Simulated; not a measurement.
# C2H4FNO: shift of H7 from C1 to N4, part 2 of 3

Aim: the minimum-energy path and barrier of the shift of H7 from C1 to N4. The ends are relaxed first, then joined by a nudged elastic band. SMILES of the start: COC(=N)F.

RKS B3LYP-D4/def2-SVP. Earlier steps stand in the parts before.

### Step 5. Nudged elastic band

crystal.atoms is end A as relaxed above, and neb.final_atoms is end B, turned to lie on A. With 9 inner images the band has 11 in all. The start path is listed, through a guess of the saddle.

input.yaml

```yaml
crystal:
  periodic: [false, false, false]
  atoms:
    - { symbol: C, position_ang: [-0.847581, -0.141781, -0.770325] }
    - { symbol: O, position_ang: [0.246985, 0.728145, -0.537403] }
    - { symbol: C, position_ang: [1.008421, 0.484933, 0.536191] }
    - { symbol: "N", position_ang: [0.953564, -0.396803, 1.428106] }
    - { symbol: F, position_ang: [1.960737, 1.402796, 0.561492] }
    - { symbol: H, position_ang: [-1.340215, 0.215559, -1.682733] }
    - { symbol: H, position_ang: [-0.506497, -1.180225, -0.92299] }
    - { symbol: H, position_ang: [-1.565934, -0.112771, 0.067027] }
    - { symbol: H, position_ang: [0.179019, -1.046253, 1.303535] }
basis:
  gaussian: { orbitals: def2-SVP }
hamiltonian:
  xc: b3lyp
  dispersion: d4
neb:
  order_check: false
  images: 9
  f_tol: 0.03
  max_iterations: 60
  final_atoms:
    - { symbol: C, position_ang: [-1.06693624, -0.10243032, -0.76386971] }
    - { symbol: O, position_ang: [0.11792721, 0.67879347, -0.62235669] }
    - { symbol: C, position_ang: [0.92320147, 0.34219848, 0.37093328] }
    - { symbol: "N", position_ang: [0.74006944, -0.59286725, 1.19067622] }
    - { symbol: F, position_ang: [1.97373823, 1.16732739, 0.35962172] }
    - { symbol: H, position_ang: [-1.60148236, 0.31106608, -1.6277841] }
    - { symbol: H, position_ang: [1.50194581, -0.65667953, 1.86593478] }
    - { symbol: H, position_ang: [-1.68554503, -0.0339325, 0.14365344] }
    - { symbol: H, position_ang: [-0.81441952, -1.15987583, -0.93390894] }
  initial_path:
    images:
      - { positions_ang: [[-0.847581, -0.141781, -0.770325], [0.246985, 0.728145, -0.537403], [1.008421, 0.484933, 0.536191], [0.953564, -0.396803, 1.428106], [1.960737, 1.402796, 0.561492], [-1.340215, 0.215559, -1.682733], [-0.506497, -1.180225, -0.92299], [-1.565934, -0.112771, 0.067027], [0.179019, -1.046253, 1.303535]] }
      - { positions_ang: [[-0.8586502, -0.16242217, -0.79611037], [0.2261554, 0.71690945, -0.55749456], [0.99328686, 0.47339678, 0.50860388], [0.94810044, -0.42788435, 1.3871104], [1.96414642, 1.37611732, 0.56918925], [-1.36765481, 0.21189289, -1.70384806], [-0.39773178, -1.04190544, -0.71303528], [-1.57489312, -0.12830035, 0.03939359], [0.15573978, -1.06420413, 1.24909116]] }
      - { positions_ang: [[-0.8697194, -0.18306333, -0.82189574], [0.20532581, 0.7056739, -0.57758611], [0.97815272, 0.46186056, 0.48101675], [0.94263689, -0.4589657, 1.3461148], [1.96755584, 1.34943863, 0.5768865], [-1.39509462, 0.20822678, -1.72496312], [-0.28896657, -0.90358588, -0.50308056], [-1.58385224, -0.1438297, 0.01176018], [0.13246057, -1.08215525, 1.19464731]] }
      - { positions_ang: [[-0.88078861, -0.2037045, -0.84768111], [0.18449621, 0.69443836, -0.59767767], [0.96301858, 0.45032434, 0.45342963], [0.93717333, -0.49004706, 1.3051192], [1.97096526, 1.32275995, 0.58458374], [-1.42253442, 0.20456066, -1.74607818], [-0.18020135, -0.76526632, -0.29312584], [-1.59281135, -0.15935906, -0.01587324], [0.10918135, -1.10010638, 1.14020347]] }
      - { positions_ang: [[-0.89185781, -0.22434567, -0.87346648], [0.16366661, 0.68320281, -0.61776922], [0.94788445, 0.43878812, 0.4258425], [0.93170977, -0.52112841, 1.2641236], [1.97437468, 1.29608126, 0.59228099], [-1.44997423, 0.20089455, -1.76719324], [-0.07143614, -0.62694676, -0.08317113], [-1.60177047, -0.17488841, -0.04350665], [0.08590213, -1.11805751, 1.08575962]] }
      - { positions_ang: [[-0.90292701, -0.24498683, -0.89925185], [0.14283702, 0.67196726, -0.63786078], [0.93275031, 0.42725191, 0.39825538], [0.92624622, -0.55220976, 1.223128], [1.9777841, 1.26940258, 0.59997824], [-1.47741404, 0.19722844, -1.7883083], [0.03732908, -0.4886272, 0.12678359], [-1.61072959, -0.19041776, -0.07114006], [0.06262292, -1.13600863, 1.03131578]] }
      - { positions_ang: [[-0.93572886, -0.21647553, -0.87217542], [0.13785506, 0.6733325, -0.63475996], [0.93084054, 0.41024122, 0.39279096], [0.88901086, -0.56034126, 1.21663764], [1.97697493, 1.24898754, 0.55190694], [-1.5022277, 0.21999597, -1.75620346], [0.33025242, -0.52223766, 0.47461383], [-1.62569268, -0.15912071, -0.02818136], [-0.11278557, -1.14078207, 0.63827083]] }
      - { positions_ang: [[-0.9685307, -0.18796423, -0.84509899], [0.13287309, 0.67469774, -0.63165914], [0.92893077, 0.39323054, 0.38732654], [0.8517755, -0.56847275, 1.21014729], [1.97616575, 1.2285725, 0.50383563], [-1.52704137, 0.2427635, -1.72409862], [0.62317577, -0.55584813, 0.82244407], [-1.64065576, -0.12782366, 0.01477734], [-0.28819406, -1.14555551, 0.24522589]] }
      - { positions_ang: [[-1.00133255, -0.15945293, -0.81802257], [0.12789113, 0.67606299, -0.62855832], [0.927021, 0.37621985, 0.38186212], [0.81454015, -0.57660425, 1.20365693], [1.97535658, 1.20815747, 0.45576433], [-1.55185503, 0.26553102, -1.69199378], [0.91609912, -0.5894586, 1.1702743], [-1.65561885, -0.0965266, 0.05773604], [-0.46360255, -1.15032895, -0.14781905]] }
      - { positions_ang: [[-1.03413439, -0.13094162, -0.79094614], [0.12290917, 0.67742823, -0.62545751], [0.92511124, 0.35920917, 0.3763977], [0.77730479, -0.58473575, 1.19716657], [1.97454741, 1.18774243, 0.40769302], [-1.5766687, 0.28829855, -1.65988894], [1.20902247, -0.62306906, 1.51810454], [-1.67058194, -0.06522955, 0.10069474], [-0.63901104, -1.15510239, -0.540864]] }
      - { positions_ang: [[-1.06693624, -0.10243032, -0.76386971], [0.11792721, 0.67879347, -0.62235669], [0.92320147, 0.34219848, 0.37093328], [0.74006944, -0.59286725, 1.19067622], [1.97373823, 1.16732739, 0.35962172], [-1.60148236, 0.31106608, -1.6277841], [1.50194581, -0.65667953, 1.86593478], [-1.68554503, -0.0339325, 0.14365344], [-0.81441952, -1.15987583, -0.93390894]] }
```

Run with:

```console
$ dft run input.yaml --threads 2 --pin off --max-ram 3072MiB --backend cpu --events-out ev --progress --plain --runs-dir out
```

Output:

```text
Warning: RAYON_NUM_THREADS=2 ignored (pool sized by the plan → 2); use --threads N
Engine: dft, x86_64-unknown-linux-gnu
Functional definition: B3LYP
  parameter a0 = 0.2
  parameter ax = 0.72
  parameter ac = 0.81
  exchange = (1 - a0 - ax)*slater_x + ax*b88_x + a0*exact_x
  correlation = (1 - ac)*vwn_rpa_c + ac*lyp_c
995 factors; integrals over basis functions are off by at most 3.3e-4 eV
mean field evaluation 1: about -8378.9320 eV, gradient 6.0e1 eV
mean field evaluation 2: about -8369.6807 eV, gradient 8.8e1 eV
mean field evaluation 4: about -8386.0347 eV, gradient 4.8e0 eV
mean field evaluation 8: about -8386.1222 eV, gradient 3.5e-1 eV
mean field evaluation 16: about -8386.1224 eV, gradient 1.2e-5 eV
mean field -8386.12241219 eV, -308.1843143301 hartree, gradient 1.2e-5 eV, S^2 0.000000; 0 other end points of the search recorded, 0 dependent functions left out
[... 4 lines left out ...]
mean field -8386.31252702 eV, -308.1913009212 hartree, gradient 9.7e-6 eV, S^2 0.000000; 0 other end points of the search recorded, 0 dependent functions left out
[... 2 lines left out ...]
NEB end point (image 0): max|allowed force component| = 3.784e-3 eV/Å (the criterion of neb.relax_end_points is 1.000e-2)
NEB end point (image 10): max|allowed force component| = 8.261e-3 eV/Å (the criterion of neb.relax_end_points is 1.000e-2)
[... 1 line left out ...]
mean field -8385.63566921 eV, -308.1664268554 hartree, gradient 1.6e-5 eV, S^2 0.000000; 0 other end points of the search recorded, 0 dependent functions left out
[... 4 lines left out ...]
mean field -8384.58910697 eV, -308.1279664025 hartree, gradient 1.8e-5 eV, S^2 0.000000; 0 other end points of the search recorded, 0 dependent functions left out
[... 3 lines left out ...]
mean field -8383.26478319 eV, -308.0792984014 hartree, gradient 2.4e-5 eV, S^2 0.000000; 0 other end points of the search recorded, 0 dependent functions left out
[... 4 lines left out ...]
mean field -8381.37990363 eV, -308.0100303549 hartree, gradient 2.3e-5 eV, S^2 0.000000; 0 other end points of the search recorded, 0 dependent functions left out
[... 3 lines left out ...]
mean field -8379.24407055 eV, -307.9315399370 hartree, gradient 7.6e-6 eV, S^2 0.000000; 0 other end points of the search recorded, 0 dependent functions left out
[... 4 lines left out ...]
mean field -8376.38775746 eV, -307.8265723670 hartree, gradient 1.3e-5 eV, S^2 0.000000; 0 other end points of the search recorded, 0 dependent functions left out
[... 3 lines left out ...]
mean field -8343.98643416 eV, -306.6358456981 hartree, gradient 5.4e-5 eV, S^2 0.000000; 0 other end points of the search recorded, 0 dependent functions left out
[... 4 lines left out ...]
mean field -7820.77718021 eV, -287.4082602595 hartree, gradient 5.1e-5 eV, S^2 0.000000; 0 other end points of the search recorded, 0 dependent functions left out
[... 2 lines left out ...]
[...]
NEB iter   1: max|band force component| = 6.761e3 eV/Å  barrier→ = 565.2100 eV  barrier← = 565.3981 eV  Δτ_max = 0.2000 Å  (307 SCF iters)
NEB iter   2: max|band force component| = 9.698e2 eV/Å  barrier→ = 162.4317 eV  barrier← = 162.6198 eV  Δτ_max = 0.1985 Å  (284 SCF iters)
[... from here on, the SCF cycles and remarks between the steps are left out, and one step in 5 is shown ...]
NEB iter   5: max|band force component| = 2.806e2 eV/Å  barrier→ = 46.0459 eV  barrier← = 46.2340 eV  Δτ_max = 0.1951 Å  (288 SCF iters)
NEB iter  10: max|band force component| = 1.441e1 eV/Å  barrier→ = 5.7225 eV  barrier← = 5.9106 eV  Δτ_max = 0.0983 Å  (283 SCF iters)
NEB iter  15: max|band force component| = 2.900e0 eV/Å  barrier→ = 3.8357 eV  barrier← = 4.0238 eV  Δτ_max = 0.1957 Å  (266 SCF iters)
NEB iter  20: max|band force component| = 4.424e0 eV/Å  barrier→ = 3.4822 eV  barrier← = 3.6703 eV  Δτ_max = 0.0483 Å  (280 SCF iters)
NEB iter  25: max|band force component| = 7.171e-1 eV/Å  barrier→ = 3.3621 eV  barrier← = 3.5502 eV  CI = image 3  Δτ_max = 0.0971 Å  (279 SCF iters)
NEB iter  30: max|band force component| = 1.752e0 eV/Å  barrier→ = 3.0456 eV  barrier← = 3.2337 eV  CI = image 1  Δτ_max = 0.1909 Å  (277 SCF iters)
NEB iter  35: max|band force component| = 1.092e0 eV/Å  barrier→ = 2.8683 eV  barrier← = 3.0564 eV  CI = image 3  Δτ_max = 0.1980 Å  (272 SCF iters)
NEB iter  40: max|band force component| = 1.112e0 eV/Å  barrier→ = 2.8676 eV  barrier← = 3.0557 eV  CI = image 3  Δτ_max = 0.2000 Å  (276 SCF iters)
NEB iter  45: max|band force component| = 8.488e-1 eV/Å  barrier→ = 2.8677 eV  barrier← = 3.0558 eV  CI = image 3  Δτ_max = 0.1001 Å  (243 SCF iters)
NEB iter  50: max|band force component| = 1.841e0 eV/Å  barrier→ = 2.8657 eV  barrier← = 3.0538 eV  CI = image 3  Δτ_max = 0.2000 Å  (272 SCF iters)
NEB iter  55: max|band force component| = 6.156e-1 eV/Å  barrier→ = 2.8677 eV  barrier← = 3.0558 eV  CI = image 3  Δτ_max = 0.0999 Å  (259 SCF iters)
NEB iter  60: max|band force component| = 2.855e0 eV/Å  barrier→ = 2.8744 eV  barrier← = 3.0625 eV  CI = image 3  Δτ_max = 0.1992 Å  (273 SCF iters)
[...]
this run last wrote the band of iteration 60 to <dir>
Error: NEB band did not converge after 60 iterations: max|band force component| = 2.85e0 eV/Å (threshold 3.0e-2); raise `neb.max_iterations` in a new run, which can start from the last band evaluated (`neb.initial_path`, with `crystal.atoms` and `neb.final_atoms` set to its first and last images), add images, or start from endpoints closer to local minima. Where this run's directory can be resumed (`checkpoint.write`), a resume goes on for up to `neb.max_iterations` more; to start a new run from the last band, take its images' positions from the `neb_iteration` event of iteration 60 (`data.images[].positions_ang`), in the event stream of the run that computed that iteration (not this run's, if it was resumed behind it). With `checkpoint.write`, `steps/00-neb/state/checkpoint.json` in the run directory holds the last saved band, under `neb.evaluated.images[].positions_ang` (a band under a hybrid functional on support functions is neither saved nor resumed: `neb.initial_path` says where its path is): check the last entry of `neb.iterations` there, which is earlier than 60 if that iteration was not saved or its write failed. If the band's step has no `state` directory and holds `state.next`, a write was cut short, and the file is under `state.next` instead (behind a loss of power it can be under `state.prev`)
this run wrote the band of iteration 60 to <dir> as well, whether or not its events were kept: a new run's `neb.initial_path` can list its `images[].positions_ang`
a run's events are kept only if it was started with --events-out <file>, and are in that file
```

Wall time 12 min (2 threads of Intel Xeon Platinum 8488C (Sapphire Rapids), shared host); peak memory 0.27 GiB.

### Step 6. Images and barrier

The run ended unconverged after 60 band iterations. The table shows its last band, which is no minimum-energy path. Images 0 and 10 are the ends. Energies count from image 0; the path length is the program's own measure over all atoms.

```tsv
image	path (Å)	energy (eV)	H7–C1 (Å)	H7–N4 (Å)	band force (eV/Å)
0	0.000	0.0000	1.10	2.88	-
1	1.131	2.6029	1.44	1.73	0.094
2	2.263	2.8272	2.62	1.03	0.031
3*	3.394	2.8744	3.35	1.03	0.563
4	5.445	0.6644	3.46	1.01	0.138
5	7.496	0.0530	3.97	1.03	0.576
6	9.775	0.1209	3.69	1.02	0.718
7	11.961	1.0312	3.68	0.99	2.855
8	13.471	0.1718	2.79	1.02	0.143
9	14.992	0.0105	2.50	1.02	0.092
10	16.513	-0.1881	3.72	1.02	-
```

The star marks the climbing image.

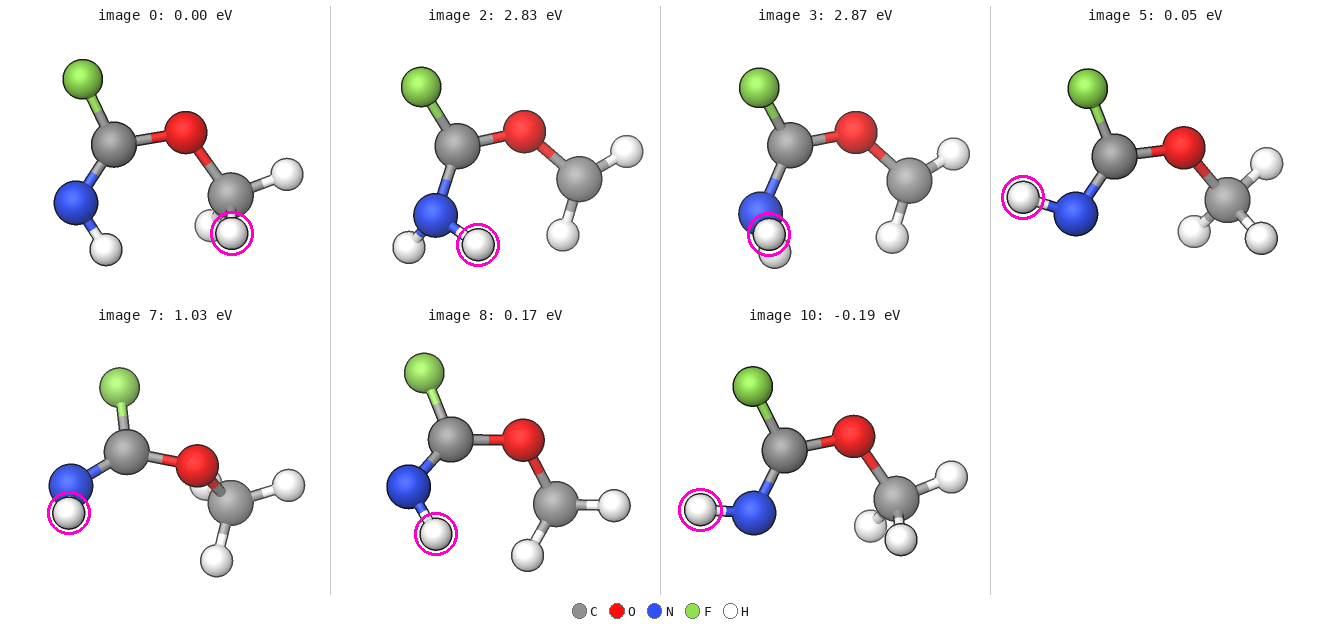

The images of the last band, seen from a free direction. Ringed: H7. Sticks join atoms closer than a bonding distance in each image.

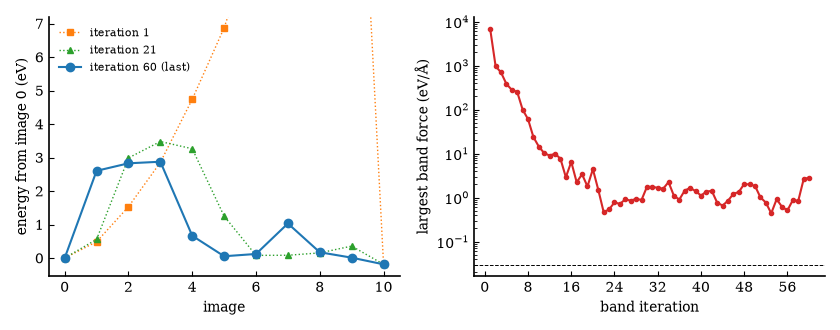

Left: energy of each image for early iterations and the last one (lines only join the points; early values far above the last band run off the scale). Right: the largest band force by iteration, with the threshold dashed.

How the highest energy settled:

```tsv
iteration	highest image above image 0 (eV)	largest band force (eV/Å)
1	565.2100	6760.565
6	41.2354	251.548
11	4.0749	10.198
16	3.5906	6.479
21	3.4772	1.502
26	3.3157	0.914
31	2.9001	1.756
36	2.8677	0.904
41	2.8678	1.364
46	2.8677	1.216
51	2.8696	1.012
56	2.8677	0.512
60	2.8744	2.855
```

Positions of all images (Å):

```xyz
9
image=0 dE=0.0000
C    -0.848   -0.142   -0.770
O     0.247    0.728   -0.537
C     1.008    0.485    0.536
N     0.954   -0.397    1.428
F     1.961    1.403    0.561
H    -1.340    0.216   -1.683
H    -0.506   -1.180   -0.923
H    -1.566   -0.113    0.067
H     0.179   -1.046    1.304
9
image=1 dE=2.6029
C    -0.855   -0.071   -0.876
O     0.050    0.923   -0.428
C     0.907    0.467    0.445
N     0.893   -0.655    1.041
F     1.991    1.221    0.433
H    -1.364    0.457   -1.745
H    -0.018   -1.123   -0.360
H    -1.665   -0.323   -0.192
H     0.150   -0.942    1.665
9
image=2 dE=2.8272
C    -1.043    0.192   -1.068
O     0.048    0.822   -0.608
C     0.802    0.495    0.372
N     0.768   -0.748    0.941
F     1.941    1.193    0.411
H    -1.603    0.801   -1.776
H     0.472   -1.471    0.272
H    -1.549   -0.484   -0.375
H     0.253   -0.847    1.814
9
image=3 dE=2.8744
C    -1.133    0.224   -1.019
O    -0.001    0.827   -0.611
C     0.818    0.483    0.309
N     0.744   -0.662    1.053
F     2.011    1.065    0.208
H    -1.757    0.884   -1.618
H     1.211   -1.484    0.653
H    -1.587   -0.498   -0.336
H    -0.217   -0.887    1.344
9
image=4 dE=0.6644
C    -1.111    0.030   -0.597
O    -0.033    0.951   -0.361
C     0.933    0.376    0.333
N     0.786   -0.715    0.945
F     2.053    1.077    0.213
H    -1.448    0.221   -1.634
H     1.599   -1.287    1.107
H    -1.978    0.194    0.027
H    -0.712   -0.892   -0.051
9
image=5 dE=0.0530
C    -1.190   -0.048   -0.716
O     0.149    0.419   -0.628
C     1.005    0.159    0.337
N     0.994   -0.730    1.219
F     1.981    1.080    0.256
H    -1.663    0.744   -1.314
H     1.804   -0.558    1.833
H    -1.664   -0.112    0.272
H    -1.328   -1.000   -1.278
9
image=6 dE=0.1209
C    -1.160    0.026   -0.613
O    -0.194    0.969   -0.081
C     0.883    0.342    0.393
N     0.888   -0.791    0.941
F     1.999    1.085    0.307
H    -0.943   -0.112   -1.680
H     1.823   -0.971    1.312
H    -2.217    0.335   -0.489
H    -0.991   -0.930   -0.107
9
image=7 dE=1.0312
C    -1.160   -0.076   -0.587
O     0.226   -0.035   -0.714
C     0.931    0.287    0.327
N     1.467   -0.369    1.227
F     1.032    1.607    0.325
H    -1.515    0.099   -1.606
H     1.921   -1.237    1.064
H    -1.475    0.723    0.065
H    -1.338   -1.044   -0.119
9
image=8 dE=0.1718
C    -1.068   -0.132   -0.543
O     0.165    0.572   -0.633
C     1.061    0.501    0.358
N     1.472   -0.450    1.067
F     1.582    1.714    0.523
H    -1.366   -0.393   -1.566
H     1.055   -1.344    0.805
H    -1.832    0.526   -0.098
H    -0.981   -1.040    0.069
9
image=9 dE=0.0105
C    -0.952   -0.197   -0.629
O     0.183    0.656   -0.639
C     1.058    0.535    0.366
N     1.172   -0.308    1.289
F     1.913    1.542    0.273
H    -1.518    0.035   -1.538
H     0.469   -1.045    1.250
H    -1.576   -0.003    0.259
H    -0.661   -1.261   -0.648
9
image=10 dE=-0.1881
C    -1.067   -0.102   -0.764
O     0.118    0.679   -0.622
C     0.923    0.342    0.371
N     0.740   -0.593    1.191
F     1.974    1.167    0.360
H    -1.601    0.311   -1.628
H     1.502   -0.657    1.866
H    -1.686   -0.034    0.144
H    -0.814   -1.160   -0.934
```

(Part 2 of 3 ends here.)
